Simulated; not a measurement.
CH$_{2}$AuBrMgSi

Input file:

```
crystal:
  periodic: [false, false, false]
  atoms:
    - {symbol: C, position_ang: [-2.503475, 0.151525, 0.892843]}
    - {symbol: Au, position_ang: [0.637810, -2.707488, -0.681549]}
    - {symbol: Br, position_ang: [0.162357, 1.816687, 0.322957]}
    - {symbol: Mg, position_ang: [-0.624133, -0.692231, -0.010224]}
    - {symbol: Si, position_ang: [-2.357961, 1.713650, -0.008877]}
    - {symbol: H, position_ang: [-1.974764, -0.074265, 1.846991]}
    - {symbol: H, position_ang: [-3.481806, -0.364655, 0.844098]}
basis:
  gaussian:
    orbitals: def2-TZVPD
hamiltonian:
  xc: pbe0
output: {forces: true, orbitals: {seedname: orbitals}}
```

Run with:

```sh
dft run input.yaml --threads 2 --pin off --max-ram 4350MiB --events-out events.jsonl --progress --plain --runs-dir runs
```

Geometry: BLYP-D3(BJ)/def2-SVP; core potentials replace the inner electrons of Au.

The calculation used an electronic-structure code, isolated molecule in a Gaussian basis; Kohn-Sham density functional theory, functional PBE0.

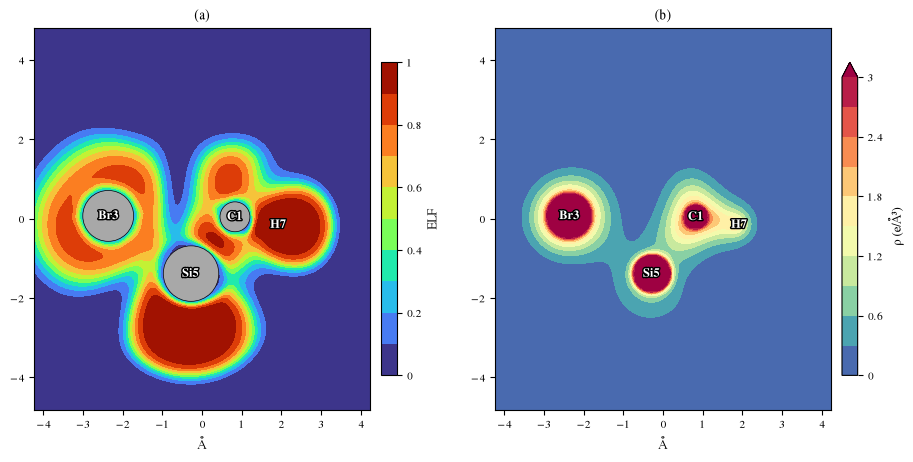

Figure 1. (a) electron localisation function; (b) electron density on the plane of atoms C1, Si5 and Br3. Grey discs cover the atomic cores in the ELF map.

Q: Describe what can be read from this map.

A: The section cuts through C, Br, Si and H sites. C–Si (1.81 Å): ρ at the midpoint is about 1 e/Å³; the ELF peaks at about 0.95 between the atoms (localised, covalent bonding). Si–Br (2.54 Å): ρ is about 0.43 e/Å³ halfway, with its minimum of 0.35 e/Å³ about 1.0 Å from Si; the ELF peaks at about 0.80 between the atoms: a shared but strongly polarised pair. C–H (1.11 Å): the density is about 1.9 e/Å³ at the midpoint; the ELF climbs to about 1 towards the hydrogen, as it does in any bond to H: a covalent bond by its length.

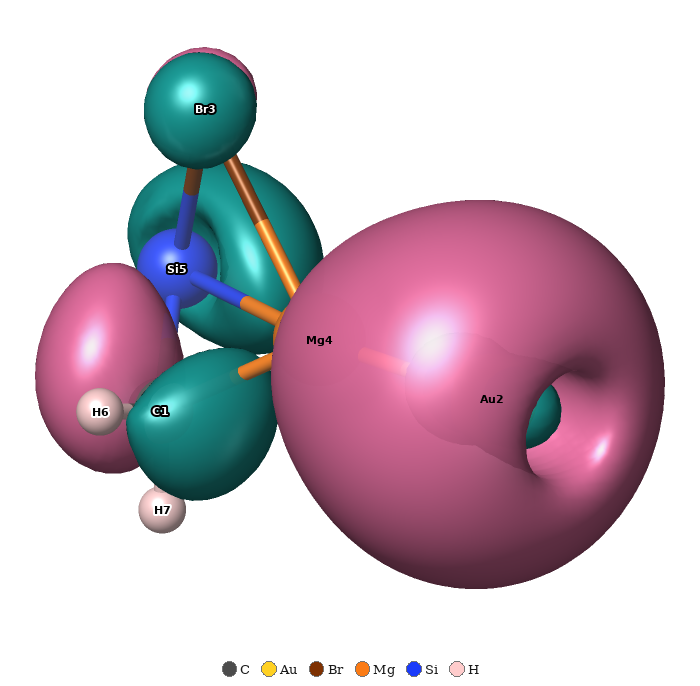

Figure 2. One frontier orbital at ±0.08 Å⁻³ᐟ² (teal and pink are the two phases), seen at an oblique angle.

Q: Which orbital is it: HOMO or LUMO?

A: The HOMO, at −6.56 eV. It lies mainly on Au2 (about 65 %), Mg4 (about 15 %), Si5 (about 10 %) and C1 (about 10 %).

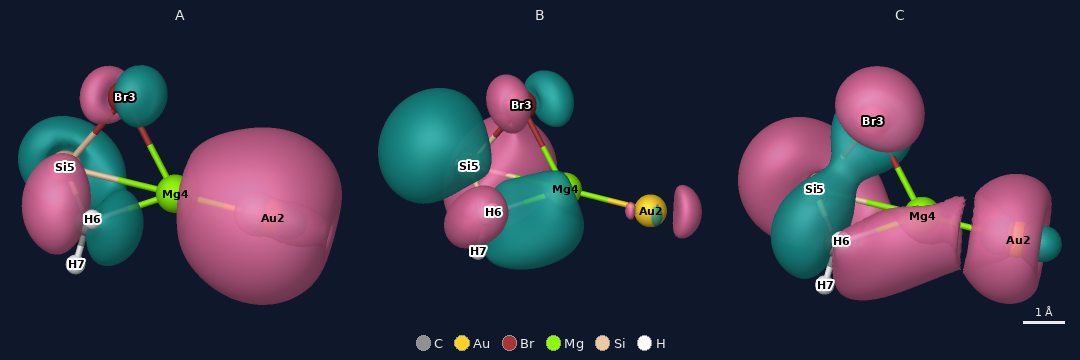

Figure 3. Three frontier orbitals at ±0.06 Å⁻³ᐟ² (teal and pink are the two phases), in no order.

Q: Which picture is the HOMO−1, the HOMO and the LUMO?

A: C is the HOMO−1 (−7.23 eV). By Hirshfeld shares it lies mainly on Si5 (about 40 %), C1 (about 20 %), Au2 (about 15 %), Br3 (about 15 %) and Mg4 (about 10 %). A is the HOMO (−6.56 eV). Its weight (Hirshfeld) is mainly on Au2 (about 65 %), Mg4 (about 15 %), Si5 (about 10 %) and C1 (about 10 %). B is the LUMO (−2.43 eV). By Hirshfeld shares it lies mainly on Si5 (about 65 %), C1 (about 15 %), Mg4 (about 10 %) and Br3 (about 5 %).

Q: What is the HOMO–LUMO gap?

A: 4.13 eV between the orbital energies.

Time and hardware: the run behind this (7 atoms in its input) took 16 s on 2 threads of Arm Neoverse V1. The host was shared with other jobs. The program was a development build.
